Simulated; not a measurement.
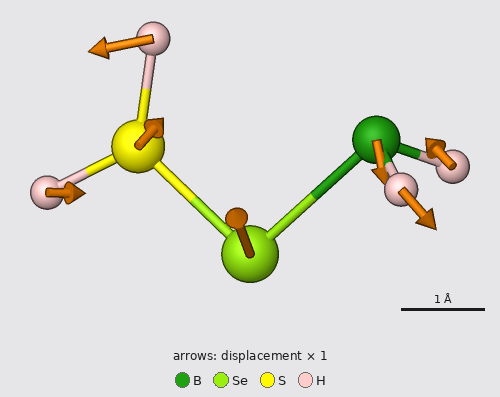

This is a relaxation of BH4SeS (charge +1). The starting structure is drawn; orange arrows show the displacements, at their true length. The two geometries are superimposed by the best rigid fit.

A ball-and-stick model, seen at a tilt.

Level of theory: RKS PBE-D4/def2-SVP. Set-up: force threshold 0.03 eV/Å; at most 250 steps.

Which element moves most?

Selenium: up to 1.30 Å, against 0.82 Å for hydrogen.

What did the optimiser do to the structure, and how much energy did it gain?

The atom that moves furthest after the best rigid fit is the Se atom (1.30 Å). By element the largest moves are Se 1.30 Å, H 0.82 Å, S 0.62 Å, B 0.59 Å. Among the contacts that change: S–Se 1.915 → 2.351 Å, B–Se 2.252 → 1.899 Å, B–H 1.150 → 1.216 Å, H–S 1.360 → 1.376 Å. Bond angles that change, for instance: H–S–H 127.1° → 93.0°, H–B–H 93.3° → 126.2°, Se–B–H 99.9° → 125.3°. Over 20 accepted moves (22 points after the start) the energy falls by 137.8 kcal/mol. The largest force component goes from 5.5 to 0.0051 eV/Å. The line search rejected the trial steps at points 17, 20 of the run, counted from 0. The run took 31 s on 2 threads of Arm Neoverse V1 (shared host).
